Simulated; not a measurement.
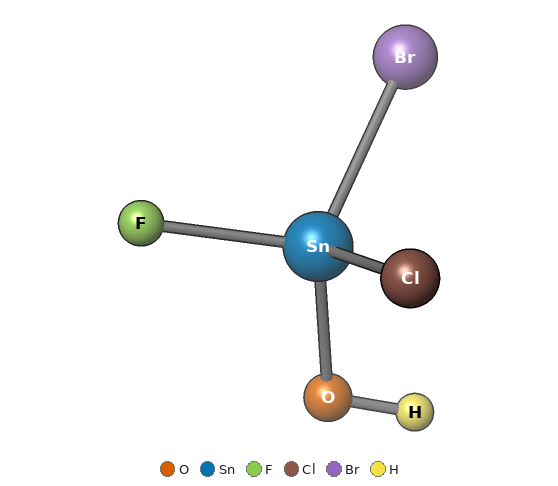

Distant atoms are faded towards the background colour. Computed geometry: PBE-D4/def2-SVP optimisation. No frequency run is at hand to confirm it as a minimum.

**List the symmetry elements and name the point group.**

It has no symmetry element but the identity, so the point group is C1. The group has 1 operation. The geometry is chiral, and symmetry allows a dipole moment.

Cost: a run of the calculation behind this (6 atoms in its input) needed 7 s of wall time on 4 threads of Arm Neoverse V2. The host was shared with other jobs. The program was a development build.
